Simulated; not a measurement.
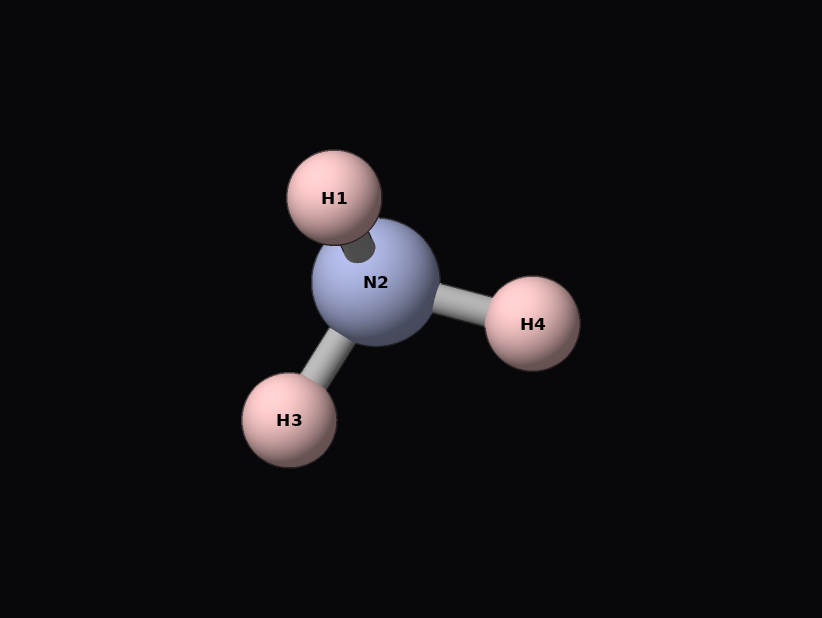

The questions are on Mulliken charges. The geometry was computed by an optimisation with PBE0-D4/def2-TZVP. Method: RKS PBE0-D4/def2-TZVP.

List the Mulliken charges.

```json
{"atom": "H1", "value (e)": "0.23"}
{"atom": "N2", "value (e)": "−0.70"}
{"atom": "H3", "value (e)": "0.23"}
{"atom": "H4", "value (e)": "0.23"}
```

Mulliken values depend strongly on the basis set and can even reverse the polarity of a bond.

Time and hardware: the PBE0-D4/def2-TZVP vibrational analysis behind this (4 atoms in its input) needed 1.6 s of wall time on 4 threads of Arm Neoverse V1. The host was shared with other jobs. The program was a development build.
